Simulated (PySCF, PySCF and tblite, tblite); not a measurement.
# C5H9FO: telling isomers apart by computed NMR, part 3 of 4

PySCF and tblite. Atoms count from 0. Earlier steps stand in the parts before.

## 9. GFN2-xTB relaxation, isomer B, conformer 1

The job: settings as JSON, then the geometry in Å.

```
{"job": {"xc": "GFN2-xTB", "basis": "xTB", "kind": "relax"}, "charge": 0, "multiplicity": 1}
C      2.300500     0.877000    -0.263300
O      1.374300    -0.017600     0.339300
C      0.242600    -0.387800    -0.450500
C     -0.817500    -1.266500     0.242400
C     -1.903900    -0.480400    -0.486800
C     -0.897100     0.681900    -0.606900
F     -0.902600     1.372400    -1.774100
H      1.802600     1.835100    -0.474500
H      2.694500     0.442600    -1.183100
H      3.114100     1.059400     0.434200
H      0.546000    -0.807700    -1.419700
H     -0.848700    -1.157700     1.341900
H     -0.776800    -2.338300     0.021600
H     -2.178900    -0.909900    -1.465000
H     -2.812700    -0.257700     0.079700
H     -0.943900     1.364000     0.268700
```

Output:

```text
step      E/eV     max force
  0    -654.99158    1.285
  1    -655.04975    0.548
  2    -655.07515    0.390
  3    -655.09381    0.327
  4    -655.10113    0.215
  5    -655.10610    0.210
  6    -655.11181    0.207
  7    -655.11732    0.251
  8    -655.12117    0.165
  9    -655.12371    0.121
 10    -655.12569    0.104
 11    -655.12750    0.123
 12    -655.12908    0.101
 13    -655.13040    0.109
 14    -655.13148    0.098
 15    -655.13232    0.069
 16    -655.13298    0.063
 17    -655.13360    0.079
 18    -655.13434    0.081
 19    -655.13526    0.093
 20    -655.13631    0.092
 21    -655.13746    0.100
 22    -655.13875    0.118
 23    -655.14020    0.098
 24    -655.14162    0.111
 25    -655.14278    0.103
 26    -655.14364    0.074
 27    -655.14432    0.066
 28    -655.14493    0.065
 29    -655.14548    0.065
 30    -655.14593    0.059
 31    -655.14631    0.047
 32    -655.14667    0.047
 33    -655.14702    0.051
 34    -655.14735    0.048
 35    -655.14766    0.049
 36    -655.14802    0.051
 37    -655.14854    0.064
 38    -655.14922    0.073
 39    -655.14998    0.074
 40    -655.15056    0.052
 41    -655.15085    0.036
 42    -655.15085    0.036
 43    -655.15093    0.022
 44    -655.15102    0.016
 45    -655.15105    0.016
 46    -655.15110    0.014
 47    -655.15112    0.013
 48    -655.15114    0.009
 49    -655.15115    0.009
 50    -655.15116    0.011
 51    -655.15118    0.015
 52    -655.15120    0.014
 53    -655.15122    0.014
 54    -655.15125    0.011
 55    -655.15127    0.013
 56    -655.15129    0.014
 57    -655.15131    0.013
 58    -655.15133    0.012
 59    -655.15135    0.010
 60    -655.15137    0.015
 61    -655.15139    0.017
 62    -655.15142    0.014
 63    -655.15144    0.012
 64    -655.15147    0.012
 65    -655.15149    0.010
 66    -655.15150    0.010
 67    -655.15151    0.008
 68    -655.15151    0.006
 69    -655.15152    0.005
 70    -655.15152    0.006
 71    -655.15152    0.004
 72    -655.15153    0.003
```

The energy fell by 0.160 eV, and the atoms moved 0.17 Å (root mean square).

GFN2-xTB relaxation, isomer B, conformer 2:

The job: settings as JSON, then the geometry in Å.

```
{"job": {"xc": "GFN2-xTB", "basis": "xTB", "kind": "relax"}, "charge": 0, "multiplicity": 1}
C      2.391500     0.628800    -0.204200
O      1.177500     0.348100    -0.915300
C      0.181000    -0.368900    -0.149900
C     -0.674100     0.492200     0.816300
C     -1.896000    -0.350100     0.412700
C     -1.159500    -0.670800    -0.913500
F     -1.301800    -1.932300    -1.372200
H      3.065900     1.170300    -0.870900
H      2.867300    -0.300300     0.119900
H      2.167400     1.263100     0.667900
H      0.585100    -1.272000     0.308500
H     -0.745400     1.540700     0.552900
H     -0.400600     0.408900     1.889300
H     -2.065100    -1.228500     1.032800
H     -2.834300     0.214200     0.301700
H     -1.366500     0.065700    -1.687400
```

Output:

```text
step      E/eV     max force
  0    -654.91861    1.866
  1    -655.01937    0.503
  2    -655.04243    0.433
  3    -655.06767    0.296
  4    -655.07431    0.211
  5    -655.08103    0.193
  6    -655.08650    0.203
  7    -655.09124    0.170
  8    -655.09400    0.132
  9    -655.09613    0.109
 10    -655.09792    0.123
 11    -655.09946    0.131
 12    -655.10073    0.124
 13    -655.10189    0.112
 14    -655.10295    0.078
 15    -655.10384    0.080
 16    -655.10459    0.069
 17    -655.10540    0.074
 18    -655.10643    0.097
 19    -655.10760    0.092
 20    -655.10872    0.085
 21    -655.10973    0.072
 22    -655.11086    0.121
 23    -655.11231    0.155
 24    -655.11389    0.128
 25    -655.11513    0.099
 26    -655.11597    0.080
 27    -655.11667    0.083
 28    -655.11740    0.102
 29    -655.11820    0.085
 30    -655.11892    0.075
 31    -655.11946    0.051
 32    -655.11983    0.038
 33    -655.11983    0.038
 34    -655.11998    0.031
 35    -655.12025    0.031
 36    -655.12037    0.038
 37    -655.12065    0.035
 38    -655.12086    0.037
 39    -655.12110    0.042
 40    -655.12135    0.044
 41    -655.12163    0.046
 42    -655.12186    0.034
 43    -655.12202    0.028
 44    -655.12215    0.027
 45    -655.12228    0.034
 46    -655.12241    0.026
 47    -655.12251    0.021
 48    -655.12258    0.021
 49    -655.12263    0.017
 50    -655.12267    0.015
 51    -655.12270    0.015
 52    -655.12273    0.014
 53    -655.12277    0.013
 54    -655.12280    0.014
 55    -655.12284    0.017
 56    -655.12290    0.019
 57    -655.12298    0.022
 58    -655.12305    0.022
 59    -655.12311    0.019
 60    -655.12318    0.020
 61    -655.12325    0.023
 62    -655.12335    0.032
 63    -655.12346    0.031
 64    -655.12358    0.026
 65    -655.12369    0.033
 66    -655.12382    0.030
 67    -655.12393    0.023
 68    -655.12398    0.015
 69    -655.12400    0.009
 70    -655.12401    0.008
 71    -655.12402    0.007
 72    -655.12403    0.006
 73    -655.12403    0.005
 74    -655.12403    0.005
 75    -655.12404    0.004
```

Relaxing gained 0.205 eV and moved the atoms by 0.17 Å on average (rms).

## 10. Shieldings, isomer B, conformer 1: B3LYP/pcSseg-1 in benzene

The job: settings as JSON, then the geometry in Å.

```
{"job": {"xc": "B3LYP", "basis": "pcSseg-1", "solvent": "benzene", "kind": "nmr", "pop": false}, "charge": 0, "multiplicity": 1}
C      2.230025     0.865217    -0.198569
O      1.298986    -0.011169     0.393140
C      0.253627    -0.371347    -0.460571
C     -0.779853    -1.318142     0.171963
C     -1.908901    -0.434019    -0.382221
C     -0.876595     0.659209    -0.675226
F     -0.940579     1.217607    -1.929081
H      1.756427     1.800886    -0.514592
H      2.707577     0.401251    -1.069865
H      2.979978     1.075050     0.560827
H      0.636617    -0.731383    -1.425772
H     -0.708108    -1.285770     1.255639
H     -0.753703    -2.349712    -0.166571
H     -2.335293    -0.823645    -1.303651
H     -2.707292    -0.166847     0.304492
H     -0.860510     1.481758     0.043975
```

Output:

```text
coarse grid: 13184 points
cycle   1  E = -370.7757428644  dE =  8.569e-01  |g| = 7.395e-01  |ddm| = 3.503e+00
cycle   2  E = -370.6680578263  dE =  1.077e-01  |g| = 1.100e+00  |ddm| = 1.414e+00
cycle   3  E = -370.8695601422  dE = -2.015e-01  |g| = 1.052e-01  |ddm| = 9.169e-01
cycle   4  E = -370.8714431188  dE = -1.883e-03  |g| = 4.289e-02  |ddm| = 9.858e-02
cycle   5  E = -370.8718360209  dE = -3.929e-04  |g| = 5.745e-03  |ddm| = 3.383e-02
cycle   6  E = -370.8718406256  dE = -4.605e-06  |g| = 2.964e-03  |ddm| = 5.672e-03
final grid: 127200 points
cycle   7  E = -370.9431049308  dE = -4.058e-05  |g| = 7.386e-03  |ddm| = 2.699e-02
cycle   8  E = -370.9430919883  dE =  1.294e-05  |g| = 1.120e-02  |ddm| = 1.200e-02
cycle   9  E = -370.9431156978  dE = -2.371e-05  |g| = 9.242e-04  |ddm| = 7.521e-03
cycle  10  E = -370.9431158582  dE = -1.604e-07  |g| = 2.081e-04  |ddm| = 8.750e-04
cycle  11  E = -370.9431158673  dE = -9.045e-09  |g| = 4.341e-05  |ddm| = 1.808e-04
cycle  12  E = -370.9431158676  dE = -3.135e-10  |g| = 2.021e-05  |ddm| = 4.269e-05
converged SCF energy = -370.9431158676

GIAO shielding tensors (ppm)
atom      isotropic    diamagn.    paramagn.     s11        s22        s33       span
  0 C      122.581     243.551    -120.970     89.057    100.464    178.222     89.166
  1 O      282.410     398.306    -115.897    262.416    268.596    316.218     53.802
  2 C       94.228     247.806    -153.578     73.847     79.319    129.518     55.671
  3 C      160.583     249.906     -89.324    143.989    156.784    180.975     36.986
  4 C      158.010     252.286     -94.276    141.212    154.210    178.610     37.398
  5 C       82.439     247.740    -165.300     49.607     66.086    131.625     82.018
  6 F      354.914     473.166    -118.252    304.291    374.218    386.232     81.941
  7 H       28.127      30.003      -1.876     24.447     26.512     33.423      8.976
  8 H       28.471      28.791      -0.321     25.127     26.024     34.260      9.133
  9 H       28.025      28.544      -0.518     24.140     25.703     34.233     10.093
 10 H       27.892      32.017      -4.125     25.424     28.094     30.159      4.735
 11 H       30.278      31.388      -1.110     27.576     28.483     34.777      7.201
 12 H       29.582      29.863      -0.282     26.397     26.754     35.593      9.196
 13 H       30.007      29.768       0.239     27.455     27.720     34.847      7.392
 14 H       29.516      29.472       0.045     26.295     26.704     35.551      9.256
 15 H       26.756      31.523      -4.767     24.766     27.115     28.387      3.621
```

Run time: 15 s. Hardware: 1 thread of AMD EPYC 9R45, shared host.

Key values: HOMO -7.05 eV, LUMO 1.23 eV; dipole 0.56 D.

## 11. Shieldings, isomer B, conformer 2: B3LYP/pcSseg-1 in benzene

The job: settings as JSON, then the geometry in Å.

```
{"job": {"xc": "B3LYP", "basis": "pcSseg-1", "solvent": "benzene", "kind": "nmr", "pop": false}, "charge": 0, "multiplicity": 1}
C      2.303310     0.669827    -0.239906
O      1.100447     0.375306    -0.909001
C      0.199209    -0.360813    -0.133977
C     -0.635379     0.403827     0.923464
C     -1.908836    -0.240018     0.352282
C     -1.104307    -0.701717    -0.868017
F     -1.259040    -2.020985    -1.207009
H      2.915780     1.231492    -0.941786
H      2.828088    -0.247968     0.051761
H      2.125303     1.275208     0.655955
H      0.675955    -1.260649     0.278074
H     -0.596721     1.477101     0.751512
H     -0.409188     0.188555     1.964577
H     -2.251701    -1.090291     0.937216
H     -2.744790     0.423740     0.150177
H     -1.245727    -0.113670    -1.776735
```

Output:

```text
coarse grid: 13184 points
cycle   1  E = -370.7749436806  dE =  8.589e-01  |g| = 7.367e-01  |ddm| = 3.507e+00
cycle   2  E = -370.6724038092  dE =  1.025e-01  |g| = 1.086e+00  |ddm| = 1.414e+00
cycle   3  E = -370.8683755894  dE = -1.960e-01  |g| = 1.043e-01  |ddm| = 9.180e-01
cycle   4  E = -370.8701803286  dE = -1.805e-03  |g| = 4.391e-02  |ddm| = 9.786e-02
cycle   5  E = -370.8705977408  dE = -4.174e-04  |g| = 5.855e-03  |ddm| = 3.485e-02
cycle   6  E = -370.8706027146  dE = -4.974e-06  |g| = 2.884e-03  |ddm| = 5.643e-03
final grid: 127200 points
cycle   7  E = -370.9422158386  dE = -4.177e-05  |g| = 7.680e-03  |ddm| = 2.347e-02
cycle   8  E = -370.9422010575  dE =  1.478e-05  |g| = 1.188e-02  |ddm| = 1.219e-02
cycle   9  E = -370.9422271364  dE = -2.608e-05  |g| = 8.741e-04  |ddm| = 7.830e-03
cycle  10  E = -370.9422272818  dE = -1.453e-07  |g| = 2.144e-04  |ddm| = 8.812e-04
cycle  11  E = -370.9422272917  dE = -9.962e-09  |g| = 4.047e-05  |ddm| = 1.963e-04
cycle  12  E = -370.9422272920  dE = -2.578e-10  |g| = 1.960e-05  |ddm| = 4.245e-05
converged SCF energy = -370.9422272920

GIAO shielding tensors (ppm)
atom      isotropic    diamagn.    paramagn.     s11        s22        s33       span
  0 C      122.565     243.480    -120.915     88.027    100.704    178.964     90.937
  1 O      278.704     397.771    -119.067    249.976    261.444    324.692     74.716
  2 C       94.574     247.954    -153.381     74.333     76.551    132.837     58.504
  3 C      160.504     250.648     -90.144    137.814    165.149    178.549     40.735
  4 C      157.916     252.189     -94.272    140.829    154.249    178.672     37.843
  5 C       83.668     246.491    -162.823     54.865     67.653    128.486     73.620
  6 F      358.106     471.468    -113.363    310.515    374.083    389.720     79.204
  7 H       28.003      28.273      -0.270     24.126     25.634     34.249     10.123
  8 H       28.565      29.020      -0.455     24.994     26.241     34.461      9.468
  9 H       28.371      30.022      -1.651     24.452     26.646     34.015      9.563
 10 H       27.852      32.254      -4.402     25.118     28.361     30.079      4.961
 11 H       30.421      31.752      -1.331     27.239     29.128     34.896      7.657
 12 H       29.621      31.108      -1.487     26.055     27.588     35.219      9.163
 13 H       29.967      29.955       0.012     27.389     27.701     34.812      7.424
 14 H       29.485      29.250       0.235     26.193     26.789     35.473      9.280
 15 H       26.742      30.649      -3.908     24.089     27.277     28.859      4.770
```

Run time: 16 s. Hardware: 1 thread of AMD EPYC 9R45, shared host.

In short: HOMO -7.11 eV, LUMO 1.12 eV; dipole 2.60 D.

## 12. Averages, isomer B: properties at B3LYP/pcSseg-1 in benzene

The job: settings as JSON, then the geometry in Å.

```
{"job": {"study": "conf", "smiles": "CO[C@H]1CC[C@@H]1F", "search": {"seed": 7255, "n_embed": 60, "ff_keep": 14, "window": 2.5, "nmax": 6, "temps": [250, 298.15, 350], "t_ref": 298.15, "order": 0.0005}, "level": {"nmr": {"xc": "B3LYP", "basis": "pcSseg-1", "solvent": "benzene"}}, "kind": "conf"}, "charge": 0, "multiplicity": 1}
C      2.230025     0.865217    -0.198569
O      1.298986    -0.011169     0.393140
C      0.253627    -0.371347    -0.460571
C     -0.779853    -1.318142     0.171963
C     -1.908901    -0.434019    -0.382221
C     -0.876595     0.659209    -0.675226
F     -0.940579     1.217607    -1.929081
H      1.756427     1.800886    -0.514592
H      2.707577     0.401251    -1.069865
H      2.979978     1.075050     0.560827
H      0.636617    -0.731383    -1.425772
H     -0.708108    -1.285770     1.255639
H     -0.753703    -2.349712    -0.166571
H     -2.335293    -0.823645    -1.303651
H     -2.707292    -0.166847     0.304492
H     -0.860510     1.481758     0.043975
```

Output:

```text
conformer  sym    E(xTB)   E(DFT)   G(298.15 K)  weight  dipole/D
    1     C1      0.000    0.000    0.000   0.7231    0.557
    2     C1      0.634    0.608    0.569   0.2769    2.597

mean shielding (ppm) by class
class atoms           250 K   298.15 K      350 K
  0 C  0            122.577    122.577    122.576
  1 O  1            281.518    281.384    281.273
  2 C  2             94.311     94.324     94.334
  3 C  3            160.564    160.561    160.558
  4 C  4            157.988    157.984    157.982
  5 C  5             82.735     82.779     82.816
  6 F  6            355.682    355.798    355.893
  7 H  7,8,9         28.233     28.237      28.24
  8 H  10            27.883     27.881      27.88
  9 H  11            30.313     30.318     30.322
 10 H  12            29.591     29.592     29.594
 11 H  13            29.998     29.996     29.995
 12 H  14            29.509     29.508     29.507
 13 H  15            26.753     26.752     26.752
```

The search (ETKDG, MMFF94s, GFN2-xTB) embedded 60 structures, kept 4 distinct ones after the force field and 2 after xTB; 2 were carried on (window 2.5 kcal/mol at the search's own energies). Energies: B3LYP/pcSseg-1 in benzene with D3(BJ).

The conformers at 298 K:

```tsv
no.	group	mirror pair	ΔE xTB	ΔE DFT	ΔG	weight (%)	μ (D)	C0–O1–C2–C3 (°)	A, B, C (GHz)
1	C1	no	0.00	0.00	0.00	72.3	0.56	-180	3.86, 2.22, 1.53
2	C1	no	0.63	0.61	0.57	27.7	2.60	79	4.61, 1.86, 1.46
```

Energies in kcal/mol. ΔG holds xTB vibrations and rotation, symmetry numbers and mirror pairs.

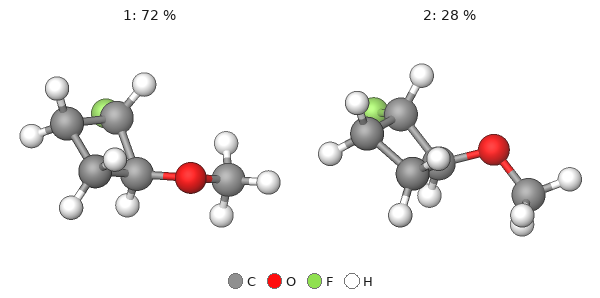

The conformers with their weights.

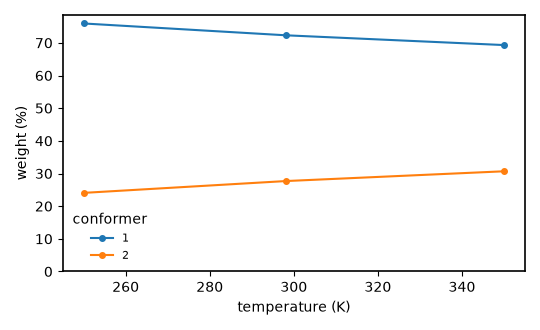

Weights against temperature.

How the weights hang on the way they are made:

```tsv
scheme	1	2	mean μ (D)
DFT free energy	72	28	1.12
DFT energy, symmetry counted	74	26	1.09
DFT energy alone	74	26	1.09
xTB energy, symmetry counted	74	26	1.08
xTB free energy	73	27	1.10
lowest conformer only	100	0	0.56
equal weights	50	50	1.58
```

Shifts against references run at the same level ($^{1}$H TMS 31.82, $^{13}$C TMS 182.3 ppm of shielding), by class of atoms, at 298 K:

```tsv
atoms	environment	no. 1	no. 2	average
C5	sp3 CH bonded to F	99.9	98.6	99.5
C2	sp3 CH bonded to O	88.1	87.7	88.0
C0	methyl carbon bonded to O	59.7	59.7	59.7
C4	sp3 CH2 in a ring	24.3	24.4	24.3
C3	sp3 CH2 in a ring	21.7	21.8	21.8
H15	hydrogen on an sp3 CH bonded to F	5.06	5.08	5.07
H10	hydrogen on an sp3 CH bonded to O	3.93	3.97	3.94
H7, H8, H9	hydrogen on a methyl carbon bonded to O	3.61	3.51	3.58
H14	hydrogen on an sp3 CH2 in a ring	2.30	2.33	2.31
H12	hydrogen on an sp3 CH2 in a ring	2.24	2.20	2.23
H13	hydrogen on an sp3 CH2 in a ring	1.81	1.85	1.82
H11	hydrogen on an sp3 CH2 in a ring	1.54	1.40	1.50
O1	ether oxygen	282.4 (σ)	278.7 (σ)	281.4 (σ)
F6	fluorine on an sp3 carbon	354.9 (σ)	358.1 (σ)	355.8 (σ)
```

Effective distances for nuclear Overhauser effects, ⟨r⁻⁶⟩^(−1/6) over all pairs of two classes (Å): H11···H12 1.78; H13···H14 1.78; H12···H13 2.47; H10···H12 2.48; H11···H14 2.48; H14···H15 2.49; H7···H10 2.72; H12···H14 2.97.

(Continued in part 4 of 4.)
